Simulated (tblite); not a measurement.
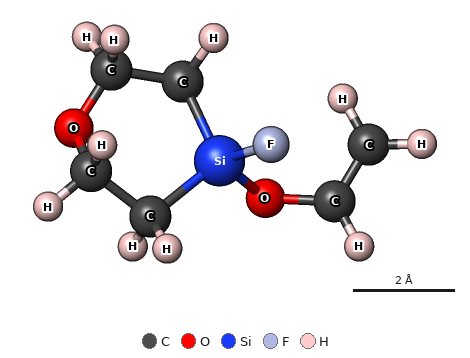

Fig. 1: The starting structure (ball-and-stick view, seen at a tilt). Bond lengths as drawn: C–C 1.32 to 1.52 Å, C–H 1.07 to 1.14 Å, C–O 1.38 to 1.39 Å, C–Si 1.84 to 1.87 Å, F–Si 1.71 Å and O–Si 1.76 Å.

Geometry relaxation of C$_{6}$H$_{11}$FO$_{2}$Si

The run: geometry relaxation of C$_{6}$H$_{11}$FO$_{2}$Si, SMILES C=CO[Si]1(F)CCOCC1. Method and program: GFN2-xTB geometry optimisation, gas phase (tblite 0.8.0).

It belongs to a series of runs on one base structure; here: constitutional isomer.

## The program's output
```
step      E/eV     max force
  0    -900.41607    2.673
  1    -900.78491    1.837
  2    -900.92873    0.920
  3    -900.99300    1.061
  4    -901.05339    0.466
  5    -901.08107    0.504
  6    -901.10962    0.378
  7    -901.12423    0.340
  8    -901.13654    0.298
  9    -901.14791    0.268
 10    -901.15915    0.228
 11    -901.16925    0.176
 12    -901.17863    0.206
 13    -901.18787    0.236
 14    -901.19813    0.261
 15    -901.20837    0.254
 16    -901.21706    0.223
 17    -901.22456    0.182
 18    -901.23172    0.217
 19    -901.23916    0.258
 20    -901.24717    0.233
 21    -901.25493    0.213
 22    -901.26184    0.217
 23    -901.26808    0.218
 24    -901.27397    0.195
 25    -901.27922    0.170
 26    -901.28386    0.177
 27    -901.28871    0.271
 28    -901.29455    0.306
 29    -901.30095    0.241
 30    -901.30636    0.212
 31    -901.30940    0.219
 32    -901.31383    0.167
 33    -901.31803    0.158
 34    -901.32330    0.163
 35    -901.32600    0.146
 36    -901.32835    0.108
 37    -901.33062    0.103
 38    -901.33316    0.096
 39    -901.33488    0.080
 40    -901.33593    0.078
 41    -901.33684    0.075
 42    -901.33780    0.070
 43    -901.33864    0.063
 44    -901.33918    0.060
 45    -901.33954    0.039
 46    -901.33987    0.037
 47    -901.34028    0.036
 48    -901.34055    0.034
 49    -901.34084    0.038
 50    -901.34115    0.048
 51    -901.34158    0.047
 52    -901.34212    0.054
 53    -901.34271    0.062
 54    -901.34330    0.058
 55    -901.34391    0.060
 56    -901.34452    0.060
 57    -901.34509    0.053
 58    -901.34555    0.049
 59    -901.34596    0.043
 60    -901.34639    0.041
 61    -901.34686    0.051
 62    -901.34728    0.050
 63    -901.34766    0.048
 64    -901.34806    0.050
 65    -901.34855    0.059
 66    -901.34913    0.057
 67    -901.34967    0.053
 68    -901.35004    0.036
 69    -901.35030    0.033
 70    -901.35050    0.031
 71    -901.35066    0.025
 72    -901.35077    0.020
 73    -901.35087    0.019
 74    -901.35097    0.026
 75    -901.35109    0.026
 76    -901.35121    0.025
 77    -901.35130    0.026
 78    -901.35139    0.021
 79    -901.35147    0.023
 80    -901.35157    0.020
 81    -901.35167    0.023
 82    -901.35175    0.017
 83    -901.35182    0.024
 84    -901.35190    0.024
 85    -901.35200    0.020
 86    -901.35209    0.021
 87    -901.35219    0.025
 88    -901.35230    0.034
 89    -901.35245    0.032
 90    -901.35260    0.025
 91    -901.35274    0.023
 92    -901.35287    0.026
 93    -901.35301    0.034
 94    -901.35315    0.027
 95    -901.35327    0.017
 96    -901.35336    0.018
 97    -901.35345    0.022
 98    -901.35355    0.025
 99    -901.35366    0.018
100    -901.35375    0.014
101    -901.35379    0.015
102    -901.35381    0.012
103    -901.35384    0.013
104    -901.35389    0.012
105    -901.35392    0.019
106    -901.35395    0.013
107    -901.35398    0.012
108    -901.35401    0.012
109    -901.35405    0.012
110    -901.35409    0.014
111    -901.35414    0.014
112    -901.35420    0.017
113    -901.35428    0.020
114    -901.35439    0.026
115    -901.35450    0.022
116    -901.35462    0.022
117    -901.35475    0.031
118    -901.35492    0.036
119    -901.35510    0.034
120    -901.35528    0.038
121    -901.35547    0.044
122    -901.35563    0.037
123    -901.35571    0.052
124    -901.35583    0.020
125    -901.35589    0.017
126    -901.35594    0.023
127    -901.35598    0.022
128    -901.35602    0.015
129    -901.35605    0.012
130    -901.35609    0.012
131    -901.35611    0.012
132    -901.35613    0.010
```

## Trajectory as extended XYZ (Å, eV, eV/Å), 5 of the 133 frames kept, from step=0 to step=132
```
21
Properties=species:S:1:pos:R:3:forces:R:3 step=0 energy=-900.41607
C     3.4736    0.2170   -0.0182    0.1510   0.0730   0.0640
C     2.8407   -0.7637   -0.6354   -0.5540   1.6850   0.0840
O     1.5956   -0.4571   -1.1719   -1.0500  -1.0760   2.0350
Si    0.3105   -0.3645    0.0217    2.2880  -1.2770  -0.4290
F     0.8842   -0.8471    1.5620   -0.4270   0.4880  -1.4970
C    -0.2917    1.3705    0.0977    1.6040   1.9770   0.8150
C    -1.7909    1.4850    0.2178    0.1580   1.3320   0.1930
O    -2.4678    0.5159   -0.4909   -0.9500   0.0970  -0.2330
C    -2.3972   -0.7669    0.0294   -0.4290  -1.4660  -0.1030
C    -1.1252   -1.4873   -0.3926    0.6330  -0.1730  -0.6740
H     4.4321    0.0348    0.4220    0.1780   0.1890   0.0620
H     3.0218    1.2053    0.0524    0.3000  -0.4350   0.0350
H     3.2611   -1.7415   -0.6890   -0.3090  -0.5180  -0.3910
H     0.1155    1.9573   -0.7710   -0.4950  -0.4920   0.7200
H     0.1303    1.8527    1.0360   -0.1950  -0.2630  -1.0620
H    -2.0344    1.5299    1.3030   -0.3030  -0.3830  -0.4130
H    -2.0682    2.4735   -0.2162   -0.2620  -0.5910   0.1850
H    -3.2216   -1.3638   -0.4288    0.0490   0.6330   0.4060
H    -2.4889   -0.8135    1.1234   -0.1360   0.3000  -0.0300
H    -1.0126   -2.4817    0.0685   -0.3340   0.3560  -0.4150
H    -1.1760   -1.5376   -1.5015    0.0840  -0.4570   0.6470
21
Properties=species:S:1:pos:R:3:forces:R:3 step=33 energy=-901.31803
C     3.5927    0.2331   -0.0136   -0.0220   0.0040   0.0310
C     2.9578   -0.7880   -0.5551   -0.0830  -0.0380  -0.0500
O     1.6146   -0.9373   -0.6448    0.0000   0.0110  -0.0070
Si    0.3028   -0.3917    0.1375    0.0430  -0.0400   0.0300
F     0.5315   -0.6770    1.7291    0.0190   0.0240  -0.0800
C    -0.2491    1.4222    0.0367    0.0400  -0.0590  -0.0060
C    -1.7670    1.4877    0.2704   -0.0510  -0.0530  -0.0020
O    -2.5206    0.5720   -0.4876   -0.0710   0.0430  -0.0840
C    -2.4536   -0.7636   -0.0455    0.0460   0.0760   0.0050
C    -1.1489   -1.4503   -0.4497    0.0790  -0.0170   0.0190
H     4.6682    0.2518    0.0328   -0.1380   0.0580  -0.0500
H     3.0438    1.0603    0.4034    0.0770  -0.0400   0.0620
H     3.4784   -1.6232   -1.0146   -0.0670   0.0510   0.0760
H    -0.0175    1.8744   -0.9264   -0.0090  -0.0590  -0.0540
H     0.2332    2.0311    0.8004    0.0180   0.0600   0.0190
H    -1.9714    1.3194    1.3358    0.0090   0.0240   0.0930
H    -2.1568    2.4703   -0.0098    0.0320   0.0050   0.0070
H    -3.3185   -1.2682   -0.4886    0.0580   0.0490  -0.0470
H    -2.5641   -0.7951    1.0467    0.0090  -0.0080   0.0690
H    -1.1234   -2.4434   -0.0073   -0.0120  -0.0730  -0.0180
H    -1.1413   -1.5674   -1.5315    0.0240  -0.0180  -0.0130
21
Properties=species:S:1:pos:R:3:forces:R:3 step=66 energy=-901.34913
C     3.4863    0.2629    0.0486    0.0140  -0.0020   0.0090
C     2.9252   -0.7516   -0.5789   -0.0060   0.0040  -0.0110
O     1.6021   -1.0215   -0.6280   -0.0160  -0.0050   0.0090
Si    0.3132   -0.4455    0.1695   -0.0030   0.0430  -0.0020
F     0.5705   -0.6867    1.7597   -0.0150   0.0000  -0.0090
C    -0.1971    1.3717   -0.0166    0.0000  -0.0070  -0.0200
C    -1.7003    1.4828    0.2871    0.0350   0.0130   0.0130
O    -2.4997    0.6037   -0.4673    0.0340   0.0450  -0.0080
C    -2.4552   -0.7391   -0.0481   -0.0110   0.0320  -0.0050
C    -1.1600   -1.4627   -0.4221    0.0210  -0.0240  -0.0040
H     4.5509    0.3975    0.0285   -0.0010   0.0160   0.0090
H     2.8978    0.9742    0.6001    0.0140  -0.0140   0.0020
H     3.4971   -1.4816   -1.1387   -0.0160   0.0130   0.0010
H    -0.0256    1.7196   -1.0355   -0.0080  -0.0050  -0.0190
H     0.3412    2.0506    0.6467   -0.0300  -0.0410   0.0130
H    -1.8660    1.3040    1.3600   -0.0040   0.0030   0.0050
H    -2.0630    2.4849    0.0414   -0.0070  -0.0120  -0.0140
H    -3.3084   -1.2167   -0.5358   -0.0390  -0.0020  -0.0080
H    -2.6046   -0.7867    1.0400    0.0220  -0.0220   0.0380
H    -1.1849   -2.4598    0.0111    0.0140  -0.0420   0.0310
H    -1.1284   -1.5831   -1.5035    0.0030   0.0070  -0.0290
21
Properties=species:S:1:pos:R:3:forces:R:3 step=99 energy=-901.35366
C     3.4700    0.2525    0.1073   -0.0010  -0.0050  -0.0040
C     2.9191   -0.7117   -0.6040    0.0120   0.0090   0.0100
O     1.6051   -1.0254   -0.6365   -0.0040  -0.0010  -0.0030
Si    0.3075   -0.4625    0.1545   -0.0030  -0.0160  -0.0080
F     0.5383   -0.7090    1.7477    0.0070   0.0130   0.0060
C    -0.1836    1.3553   -0.0495   -0.0160  -0.0010   0.0070
C    -1.6826    1.4898    0.2583   -0.0080   0.0080   0.0080
O    -2.4966    0.5959   -0.4614    0.0070   0.0020  -0.0100
C    -2.4498   -0.7392   -0.0158    0.0090   0.0050  -0.0050
C    -1.1715   -1.4786   -0.4242   -0.0010  -0.0020  -0.0010
H     4.5279    0.4308    0.0678   -0.0100  -0.0090   0.0050
H     2.8791    0.8807    0.7495    0.0070  -0.0090  -0.0030
H     3.4924   -1.3621   -1.2523    0.0060   0.0040  -0.0050
H    -0.0073    1.6902   -1.0718   -0.0030   0.0050  -0.0060
H     0.3615    2.0290    0.6117    0.0040   0.0020  -0.0020
H    -1.8437    1.3482    1.3375   -0.0010   0.0000   0.0040
H    -2.0391    2.4855   -0.0195   -0.0050  -0.0010  -0.0020
H    -3.3274   -1.2172   -0.4609    0.0080   0.0040   0.0090
H    -2.5530   -0.7656    1.0794   -0.0020  -0.0140  -0.0070
H    -1.1905   -2.4777    0.0080   -0.0050   0.0060   0.0050
H    -1.1647   -1.5920   -1.5073   -0.0020  -0.0010   0.0040
21
Properties=species:S:1:pos:R:3:forces:R:3 step=132 energy=-901.35613
C     3.4978    0.1646    0.1800    0.0040  -0.0010  -0.0020
C     2.9196   -0.6850   -0.6456   -0.0060  -0.0060  -0.0030
O     1.5975   -0.9608   -0.7026   -0.0010   0.0060  -0.0010
Si    0.3135   -0.4192    0.1248   -0.0010  -0.0020   0.0010
F     0.5897   -0.6326    1.7164   -0.0020  -0.0030  -0.0020
C    -0.2158    1.3880   -0.0863    0.0050  -0.0040  -0.0010
C    -1.7130    1.4955    0.2391    0.0010  -0.0010   0.0000
O    -2.5144    0.5762   -0.4626   -0.0030  -0.0010   0.0030
C    -2.4405   -0.7503    0.0038   -0.0020  -0.0030  -0.0020
C    -1.1549   -1.4760   -0.4041   -0.0020   0.0010  -0.0010
H     4.5597    0.3172    0.1583    0.0040   0.0020   0.0040
H     2.9245    0.7174    0.9019    0.0060   0.0070   0.0040
H     3.4712   -1.2613   -1.3775    0.0060   0.0010   0.0010
H    -0.0596    1.7204   -1.1128   -0.0010  -0.0030  -0.0010
H     0.3264    2.0753    0.5635    0.0030   0.0010  -0.0050
H    -1.8587    1.3612    1.3214   -0.0040   0.0040   0.0010
H    -2.0942    2.4799   -0.0458   -0.0010   0.0020   0.0040
H    -3.3136   -1.2506   -0.4243   -0.0060   0.0020   0.0020
H    -2.5331   -0.7616    1.1002   -0.0020  -0.0040  -0.0040
H    -1.1502   -2.4636    0.0543   -0.0010   0.0030   0.0030
H    -1.1610   -1.6176   -1.4837    0.0010   0.0010   0.0000
```

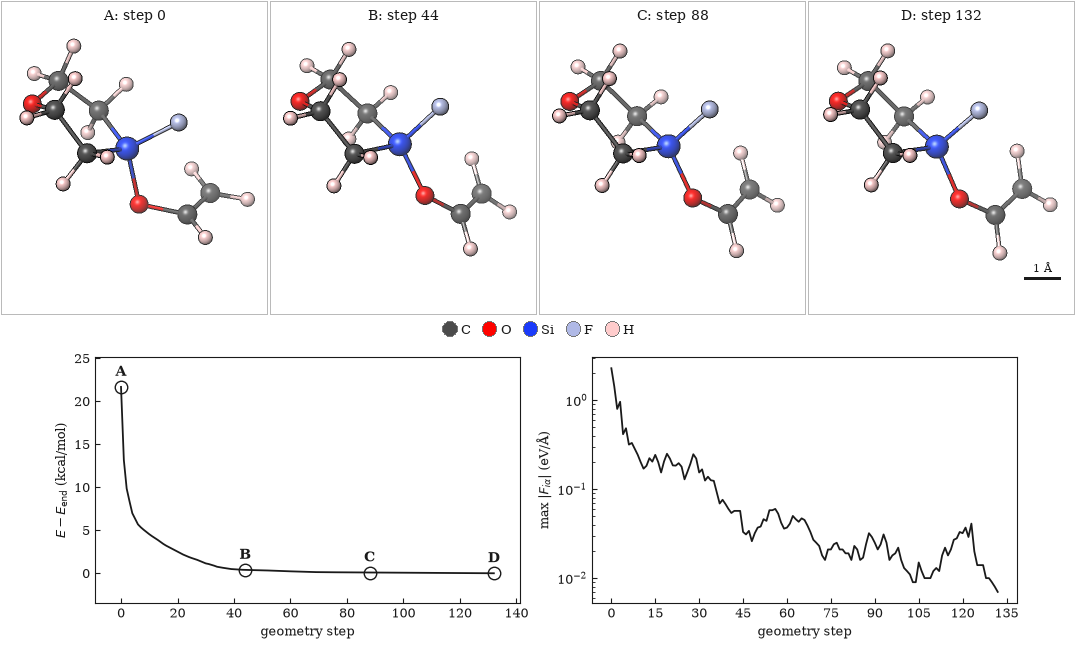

Fig. 2: Frames of the relaxation (ball-and-stick view, seen at a tilt) above the curves, on which the letters mark them (steps are counted from 0).

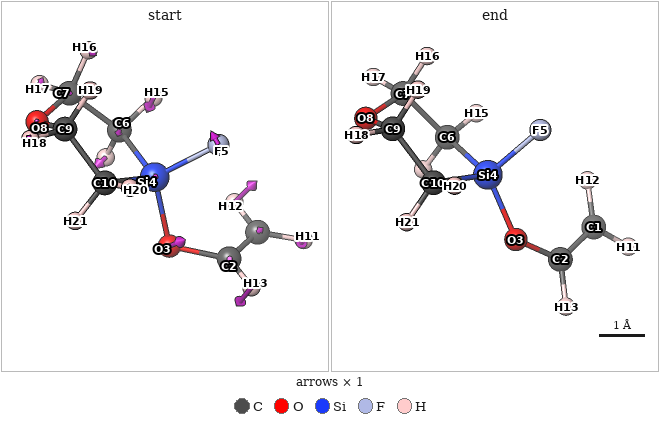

Fig. 3: Before (left) and after (right) the relaxation, at one scale (ball-and-stick view, seen at a tilt). The pink arrows give the displacements, at true length. After 132 geometry steps the energy has fallen by 21.7 kcal/mol. Largest force component: 2.3 eV/Å at the start, 0.007 eV/Å at the end. The largest move after the best rigid fit is that of H12, 0.98 Å. By element the largest moves are H 0.98 Å, O 0.68 Å, F 0.38 Å, C 0.20 Å, Si 0.11 Å. Among the contacts that change: O3–Si4 1.756 → 1.621 Å, Si4–F5 1.713 → 1.629 Å, Si4–C6 1.838 → 1.895 Å, C6–H15 1.136 → 1.090 Å. Among the angles that change: C2–O3–Si4 113.9° → 133.2°, O3–C2–H13 122.4° → 111.2°, O3–Si4–C6 108.5° → 118.9°. (Atoms are counted from 1 in the order of the input.)

This output came from the following input.

## Input file
```
{"job": {"kind": "relax", "xc": "GFN2-xTB", "basis": "xTB"}, "charge": 0, "multiplicity": 1}
C      3.473600     0.217000    -0.018200
C      2.840700    -0.763700    -0.635400
O      1.595600    -0.457100    -1.171900
Si     0.310500    -0.364500     0.021700
F      0.884200    -0.847100     1.562000
C     -0.291700     1.370500     0.097700
C     -1.790900     1.485000     0.217800
O     -2.467800     0.515900    -0.490900
C     -2.397200    -0.766900     0.029400
C     -1.125200    -1.487300    -0.392600
H      4.432100     0.034800     0.422000
H      3.021800     1.205300     0.052400
H      3.261100    -1.741500    -0.689000
H      0.115500     1.957300    -0.771000
H      0.130300     1.852700     1.036000
H     -2.034400     1.529900     1.303000
H     -2.068200     2.473500    -0.216200
H     -3.221600    -1.363800    -0.428800
H     -2.488900    -0.813500     1.123400
H     -1.012600    -2.481700     0.068500
H     -1.176000    -1.537600    -1.501500
```

The first line tells a small driver script what to run in tblite; the rest is the geometry in Å.

Command:
```bash
OMP_NUM_THREADS=1 python <driver script> task.json out
```

## Results in brief

- outcome: converged
- total energy: −901.3561 eV
- hardware: 1 CPU thread, shared host
- wall time: 2.1 s
- peak memory: 0.18 GiB

Hardware: one thread of Arm Neoverse N1. The machine was shared with other jobs.
